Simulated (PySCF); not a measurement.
Geometry relaxation, with input and output: C₃H₈BNSi

System: C₃H₈BNSi, SMILES CC#CB[SiH2]N.
Method: PBE0-D3(BJ)/def2-SVP geometry optimisation, gas phase (PySCF 2.14.0).

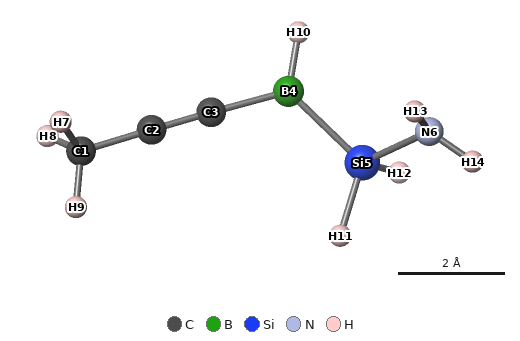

The starting structure (ball-and-stick view, seen on its broad side; atoms are numbered from 1 in the order of the input).

**The input**
```
{"job": {"xc": "PBE0", "basis": "def2-SVP", "d3": "d3bj", "grid": 1, "shake": 0.01, "kind": "geom"}, "charge": 0, "multiplicity": 1}
C     -3.363190     0.448960     0.187540
C     -2.000560     0.423600    -0.210910
C     -0.849790     0.387510    -0.549150
B      0.640710     0.345790    -0.925230
Si     1.842690    -0.917710    -0.063150
N      3.232300    -0.002100     0.462930
H     -3.622960     1.473200     0.538460
H     -3.999460     0.253800    -0.681440
H     -3.590880    -0.240980     0.994700
H      0.966750     1.078110    -1.752330
H      1.260960    -1.709040     1.071350
H      2.441610    -1.930710    -0.934190
H      3.061720     0.877110     0.935230
H      3.972940    -0.502620     0.918430
```

The first line tells a small driver script what to run in PySCF; the rest is the geometry in Å.

Run on 1 CPU thread, shared host.

Launched with:
```bash
OMP_NUM_THREADS=1 python <driver script> task.json out
```

**The program's output**
```
step   0  E = -487.56508038  max force = 0.071502
step   1  E = -487.57422784  max force = 0.006153
step   2  E = -487.57472240  max force = 0.002314
step   3  E = -487.57482730  max force = 0.000739
step   4  E = -487.57492202  max force = 0.002107
step   5  E = -487.57509189  max force = 0.003257
step   6  E = -487.57529998  max force = 0.002737
step   7  E = -487.57537446  max force = 0.003582
step   8  E = -487.57578362  max force = 0.002185
step   9  E = -487.57603750  max force = 0.001740
step  10  E = -487.57643654  max force = 0.001612
step  11  E = -487.57669054  max force = 0.001885
step  12  E = -487.57683079  max force = 0.002702
step  13  E = -487.57694529  max force = 0.001650
step  14  E = -487.57700211  max force = 0.000695
step  15  E = -487.57700969  max force = 0.000290
optimisation converged
```

**Trajectory as extended XYZ (Å, eV, eV/Å), 8 of the 16 frames kept, from step=0 to step=15**
```
14
Properties=species:S:1:pos:R:3:forces:R:3 step=0 energy=-13267.32161
C    -3.3632    0.4490    0.1875   -0.7184   1.0044   0.1447
C    -2.0006    0.4236   -0.2109   -1.5504  -0.1116   0.5483
C    -0.8498    0.3875   -0.5492    3.6768  -0.0501  -0.9540
B     0.6407    0.3458   -0.9252   -2.6173  -0.3908   0.6503
Si    1.8427   -0.9177   -0.0631    1.1724  -0.3217   1.1696
N     3.2323   -0.0021    0.4629   -0.3324   0.4783  -0.2837
H    -3.6230    1.4732    0.5385    0.0040  -0.3027  -0.0969
H    -3.9995    0.2538   -0.6814   -0.2708  -0.1483  -0.0925
H    -3.5909   -0.2410    0.9947   -0.1404  -0.4183   0.2805
H     0.9667    1.0781   -1.7523    0.6752   0.9763  -1.0530
H     1.2610   -1.7090    1.0714   -0.3639  -0.0248  -0.0173
H     2.4416   -1.9307   -0.9342   -0.0247  -0.5216  -0.6594
H     3.0617    0.8771    0.9352    0.0757   0.0561   0.0949
H     3.9729   -0.5026    0.9184    0.4142  -0.2251   0.2685
14
Properties=species:S:1:pos:R:3:forces:R:3 step=2 energy=-13267.58398
C    -3.4363    0.7390    0.1409   -0.0026  -0.0083  -0.0066
C    -2.0513    0.6969   -0.2764    0.0211   0.0240   0.0300
C    -0.8781    0.6795   -0.6340   -0.0349  -0.0484  -0.0641
B     0.5584    0.6155   -1.0476    0.0373   0.0682   0.0329
Si    1.8591   -0.6527   -0.1435   -0.1190   0.0016  -0.0511
N     3.2643    0.2424    0.3683    0.0521   0.0048   0.0359
H    -3.6916    1.7458    0.5099    0.0031  -0.0075  -0.0033
H    -4.1001    0.5320   -0.7139   -0.0040  -0.0003   0.0022
H    -3.6566    0.0114    0.9374    0.0008   0.0005  -0.0010
H     0.9452    1.3507   -1.9317    0.0119  -0.0396   0.0283
H     1.1563   -1.4237    0.9444    0.0362  -0.0054   0.0176
H     2.3205   -1.6808   -1.1359   -0.0070  -0.0046   0.0017
H     3.1118    1.0969    0.8938    0.0063   0.0006  -0.0065
H     4.0294   -0.2776    0.7876   -0.0013   0.0143  -0.0159
14
Properties=species:S:1:pos:R:3:forces:R:3 step=4 energy=-13267.58942
C    -3.4636    0.7195    0.1186   -0.0042   0.0093  -0.0042
C    -2.0707    0.7012   -0.2734   -0.0239  -0.0018   0.0078
C    -0.8928    0.6967   -0.6132    0.0315  -0.0058  -0.0152
B     0.5558    0.6532   -0.9860   -0.0598  -0.0636  -0.0109
Si    1.8464   -0.6344   -0.1092    0.1084   0.0376   0.0607
N     3.3018    0.2276    0.3257   -0.0403  -0.0012  -0.0262
H    -3.7380    1.7179    0.4966   -0.0003  -0.0074   0.0011
H    -4.1105    0.5163   -0.7500    0.0039  -0.0007  -0.0013
H    -3.6880   -0.0216    0.9009   -0.0011  -0.0029   0.0074
H     0.9624    1.3784   -1.8645    0.0262   0.0571   0.0005
H     1.2011   -1.3903    1.0234   -0.0209   0.0105  -0.0032
H     2.2426   -1.6765   -1.1147   -0.0323  -0.0191  -0.0189
H     3.2035    1.0925    0.8466    0.0022  -0.0020  -0.0014
H     4.0810   -0.3050    0.6983    0.0107  -0.0099   0.0037
14
Properties=species:S:1:pos:R:3:forces:R:3 step=6 energy=-13267.59970
C    -3.5149    0.6426    0.0629   -0.0011   0.0196   0.0166
C    -2.1055    0.6982   -0.2602   -0.0158  -0.0440  -0.0533
C    -0.9157    0.7427   -0.5530    0.0082   0.0414   0.0570
B     0.5516    0.7616   -0.8410    0.0028  -0.0906  -0.0486
Si    1.8262   -0.5590   -0.0054    0.1407  -0.0202   0.0073
N     3.3969    0.1759    0.1888   -0.0380  -0.0285  -0.0368
H    -3.8475    1.6056    0.4828   -0.0026   0.0017   0.0012
H    -4.1112    0.4650   -0.8465    0.0017  -0.0023  -0.0016
H    -3.7446   -0.1497    0.7921   -0.0026  -0.0017   0.0003
H     1.0031    1.5182   -1.6707   -0.0380   0.0915   0.0181
H     1.2790   -1.2178    1.2339   -0.0426   0.0393   0.0072
H     1.9781   -1.6730   -1.0052   -0.0086  -0.0061   0.0114
H     3.4565    1.0733    0.6569   -0.0065   0.0071   0.0030
H     4.1790   -0.4083    0.4639    0.0023  -0.0071   0.0181
14
Properties=species:S:1:pos:R:3:forces:R:3 step=9 energy=-13267.61977
C    -3.5227    0.5375    0.0123    0.0055  -0.0028   0.0186
C    -2.1066    0.6730   -0.2540    0.0101  -0.0253  -0.0417
C    -0.9108    0.7912   -0.4977   -0.0441   0.0334   0.0126
B     0.5615    0.8926   -0.7426    0.0869   0.0058   0.0144
Si    1.8071   -0.4678    0.0782   -0.0722  -0.0419  -0.0895
N     3.4534    0.0907    0.0388    0.0533  -0.0266  -0.0047
H    -3.9086    1.4476    0.4986   -0.0013   0.0099  -0.0007
H    -4.0796    0.4137   -0.9304   -0.0040  -0.0013   0.0005
H    -3.7439   -0.3217    0.6647   -0.0005   0.0028  -0.0075
H     1.0001    1.7506   -1.4800   -0.0529   0.0003   0.0393
H     1.3083   -0.9182    1.4276   -0.0004   0.0252   0.0104
H     1.7169   -1.6874   -0.7996    0.0303  -0.0005   0.0397
H     3.6586    1.0218    0.3836   -0.0073   0.0051  -0.0020
H     4.1973   -0.5481    0.2997   -0.0034   0.0158   0.0105
14
Properties=species:S:1:pos:R:3:forces:R:3 step=11 energy=-13267.63754
C    -3.5238    0.4013   -0.0873    0.0043  -0.0073   0.0015
C    -2.1041    0.6337   -0.2482   -0.0139   0.0214   0.0181
C    -0.9061    0.8525   -0.3871    0.0252  -0.0143  -0.0193
B     0.5711    1.0650   -0.5372   -0.0969  -0.0126  -0.0083
Si    1.7999   -0.3605    0.1941   -0.0376   0.0181  -0.0358
N     3.4598   -0.0554   -0.2206    0.0388   0.0337  -0.0236
H    -3.9763    1.2075    0.5125   -0.0003  -0.0017  -0.0046
H    -4.0273    0.4056   -1.0674    0.0003   0.0012  -0.0012
H    -3.7363   -0.5590    0.4078   -0.0005  -0.0024  -0.0018
H     0.9491    2.0835   -1.0742    0.0814  -0.0217   0.0309
H     1.5082   -0.4662    1.6725    0.0044  -0.0069   0.0111
H     1.4274   -1.6952   -0.3809    0.0009  -0.0030   0.0271
H     3.8147    0.8895   -0.1221   -0.0032  -0.0030   0.0052
H     4.1747   -0.7269    0.0374   -0.0028  -0.0016   0.0007
14
Properties=species:S:1:pos:R:3:forces:R:3 step=13 energy=-13267.64447
C    -3.5532    0.3744   -0.1572    0.0001   0.0052   0.0048
C    -2.1287    0.6238   -0.2209   -0.0069   0.0143  -0.0016
C    -0.9261    0.8536   -0.2806    0.0426  -0.0519   0.0143
B     0.5545    1.0793   -0.3415   -0.0848   0.0505  -0.0416
Si    1.8367   -0.3509    0.2617    0.0330  -0.0464   0.0444
N     3.4227   -0.0792   -0.4012   -0.0503   0.0415  -0.0310
H    -4.0394    1.1019    0.5129    0.0005  -0.0041  -0.0012
H    -4.0085    0.4993   -1.1529    0.0031   0.0000  -0.0017
H    -3.7846   -0.6394    0.2046    0.0007  -0.0026   0.0014
H     0.9498    2.1612   -0.7164    0.0546   0.0209   0.0011
H     1.7614   -0.3607    1.7737   -0.0065   0.0038  -0.0082
H     1.3944   -1.7177   -0.1604    0.0040  -0.0210   0.0025
H     3.7826    0.8688   -0.4097    0.0066   0.0002   0.0115
H     4.1691   -0.7389   -0.2130    0.0033  -0.0101   0.0053
14
Properties=species:S:1:pos:R:3:forces:R:3 step=15 energy=-13267.64623
C    -3.5568    0.3734   -0.1652   -0.0008  -0.0023   0.0002
C    -2.1318    0.6216   -0.2150    0.0009   0.0038  -0.0006
C    -0.9278    0.8472   -0.2634   -0.0047  -0.0022  -0.0046
B     0.5512    1.0737   -0.3095    0.0122   0.0031  -0.0008
Si    1.8412   -0.3624    0.2708    0.0011  -0.0096   0.0134
N     3.4034   -0.0645   -0.4354   -0.0075  -0.0024  -0.0149
H    -4.0462    1.0848    0.5194    0.0001  -0.0006   0.0011
H    -4.0049    0.5236   -1.1607   -0.0007  -0.0008   0.0007
H    -3.7919   -0.6489    0.1697    0.0004  -0.0001   0.0009
H     0.9692    2.1606   -0.6487   -0.0080   0.0018  -0.0009
H     1.8007   -0.3689    1.7839   -0.0017   0.0035  -0.0009
H     1.4110   -1.7384   -0.1368    0.0023   0.0021  -0.0007
H     3.7502    0.8885   -0.4414    0.0037   0.0029   0.0093
H     4.1635   -0.7148   -0.2684    0.0025   0.0006  -0.0022
```

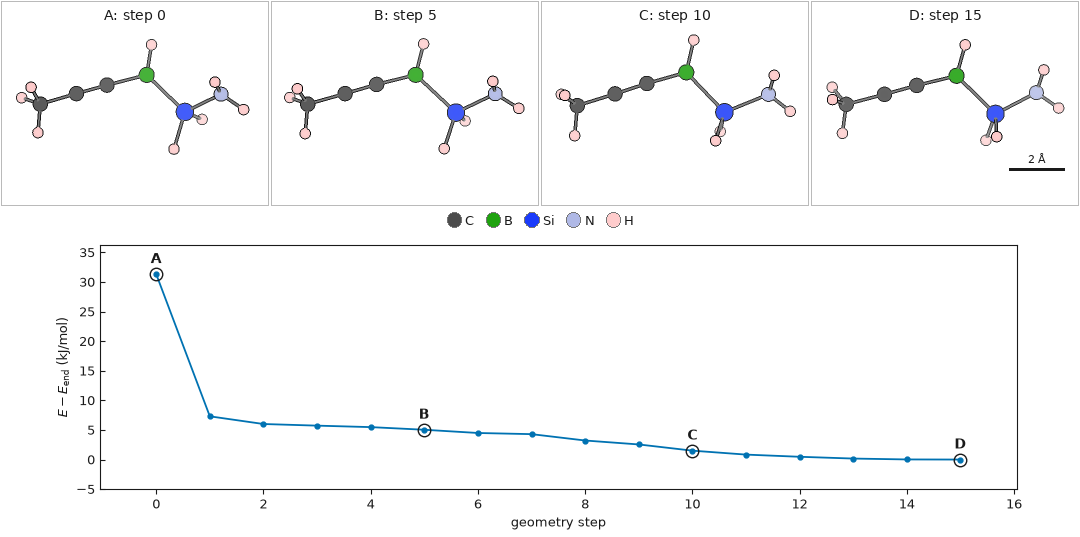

Frames of the relaxation (ball-and-stick view, seen at a tilt) above the curves, on which the letters mark them (steps are counted from 0).

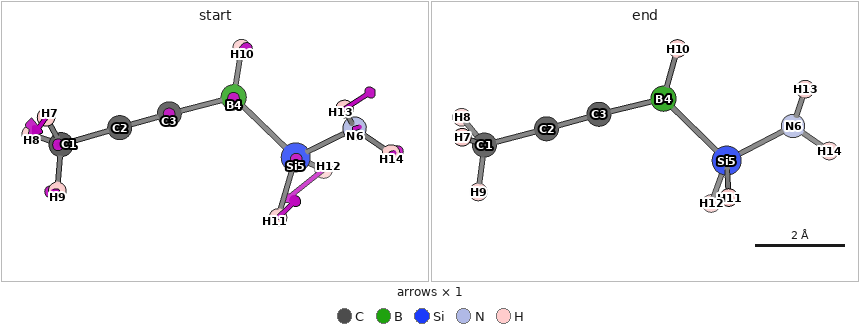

Before (left) and after (right) the relaxation, at one scale (ball-and-stick view, seen at a tilt). The pink arrows give the displacements, at true length. The largest move after the best rigid fit is that of H13, 1.47 Å. Largest moves by element: H 1.47 Å, N 0.87 Å, B 0.84 Å, Si 0.53 Å, C 0.44 Å. Among the contacts that change: B4–Si5 1.945 → 2.016 Å, B4–H10 1.152 → 1.213 Å, C3–B4 1.538 → 1.497 Å, Si5–H12 1.464 → 1.498 Å. Among the angles that change: B4–Si5–H11 116.0° → 105.9°, N6–Si5–H12 102.5° → 107.7°, N6–Si5–H11 110.9° → 115.5°. After 15 geometry steps the energy has fallen by 31.3 kJ/mol. Largest force component: 3.7 eV/Å at the start, 0.015 eV/Å at the end. (Atoms are counted from 1 in the order of the input.)

**Summary**

```tsv
quantity	value
outcome	converged
total energy	−487.577010 hartree
dipole moment	1.27 D
point group	C1
wall time	1.8 min
peak memory	0.51 GiB
```

Hardware used: one thread of Arm Neoverse V1. The machine was shared with other jobs.
